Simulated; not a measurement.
CH4AlNO (SMILES [OH][Al]1[CH2][NH]1)

The calculation's input:

```
crystal:
  periodic: [false, false, false]
  atoms:
    - {symbol: O, position_ang: [-0.581475, 2.023104, -1.252602]}
    - {symbol: Al, position_ang: [-0.134197, 0.662972, -0.371905]}
    - {symbol: C, position_ang: [0.770477, -0.470276, 0.855744]}
    - {symbol: N, position_ang: [-0.363672, -0.999366, -0.015327]}
    - {symbol: H, position_ang: [-1.274728, 2.062189, -1.908308]}
    - {symbol: H, position_ang: [1.752024, -0.906061, 0.653651]}
    - {symbol: H, position_ang: [0.568408, -0.468392, 1.929677]}
    - {symbol: H, position_ang: [-0.644938, -1.961171, 0.053269]}
basis:
  gaussian: {orbitals: def2-TZVPP}
hamiltonian: {xc: pbe0, dispersion: d4}
output: {orbitals: {seedname: orbitals}}
```

Command:

```sh
dft run in.yaml --threads 2 --pin off --events-out ev --progress --plain --max-ram 4352MiB
```

Geometry: PBE0-D4/def2-TZVP.

These are results of an electronic-structure code, RKS PBE0-D4/def2-TZVPP, not measurements.

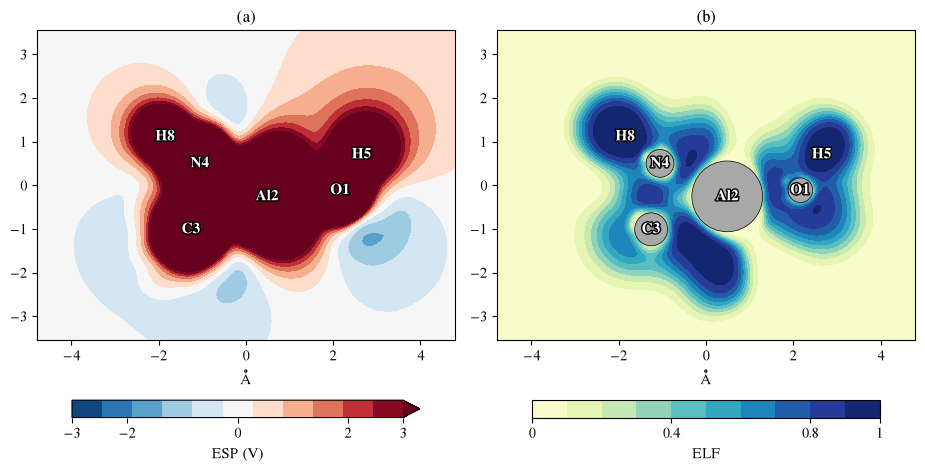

Figure 1. (a) electrostatic potential; (b) ELF on the plane of atoms O1, Al2 and N4. Grey discs cover the atomic cores in the ELF map.

> Read the bonding off the picture.

The plane passes through O, Al, C, N and H nuclei. C–N (1.52 Å): the ELF peaks at about 0.90 between the atoms: a shared electron pair. Al–O (1.68 Å): the ELF peaks at about 0.85 in the valence shell of O, 0.6 Å from its nucleus, and is about 0.45 at the midpoint. Al–N (1.72 Å): the ELF peaks at about 0.85 in the valence shell of N, 0.6 Å from its nucleus, and is about 0.30 at the midpoint. C–Al (1.90 Å): the ELF peaks at about 0.80 in the valence shell of C, 0.7 Å from its nucleus, and is about 0.55 at the midpoint. O–H (0.96 Å): the ELF climbs to about 1 towards the hydrogen, as it does in any bond to H; a covalent bond by its length. The ELF also peaks beside O1, away from the bonds: lone-pair regions. In this plane, outside the dense part of the molecule, the potential is most negative (−1.5 V) near O1.

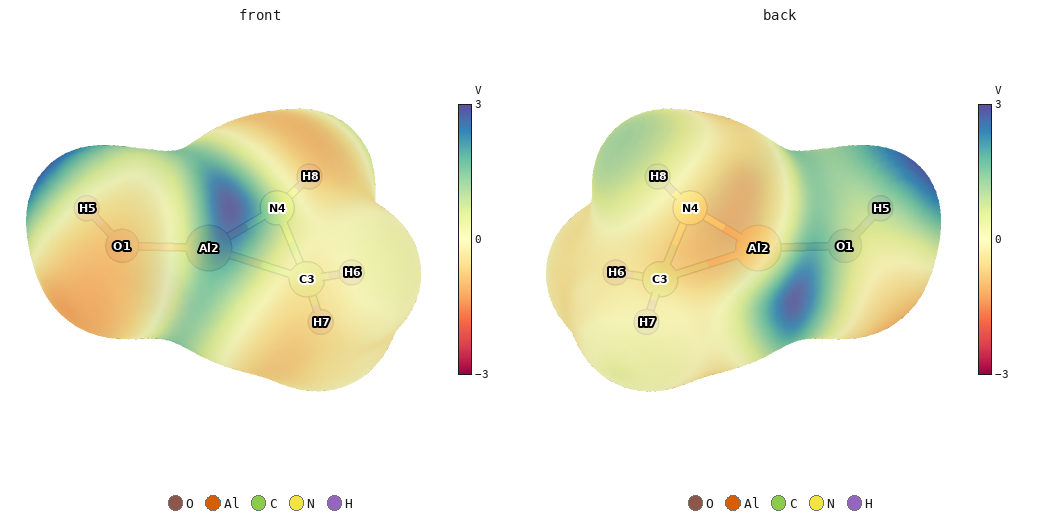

Figure 2. The electrostatic potential painted on the density surface at 0.002 e/bohr³, seen from the front and from behind; the colour scale runs from red (negative) to blue (positive).

> Which sites attract a positive test charge, and which a negative one?

A positive charge is drawn to the negative regions and a negative charge to the positive ones. The most negative region (about −1.2 V, or −28 kcal/mol for a unit charge) lies over O1, the most positive (about +2.8 V, or +65 kcal/mol for a unit charge) over Al2 and H5. O1 is a likely acceptor of a hydrogen bond.

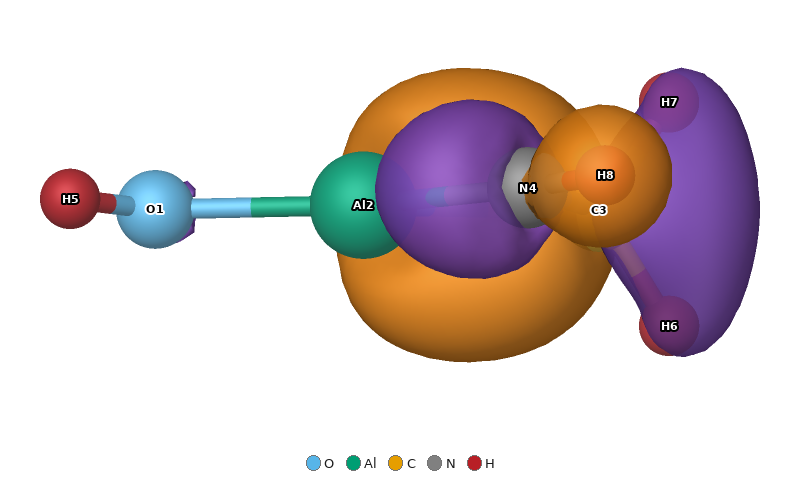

Figure 3. The HOMO−1 at ±0.15 Å⁻³ᐟ² (orange and purple are the two phases), seen from one side.

> Where does this orbital lie, and at what energy?

It lies mainly on C3 (about 45 %), Al2 (about 25 %) and N4 (about 15 %). Its energy is −6.90 eV.

Timing: the PBE0-D4/def2-TZVPP single point behind this (8 atoms in its input) needed 2.6 s (wall time) on 2 threads of Arm Neoverse V2. The host was shared, and the program was a development build.
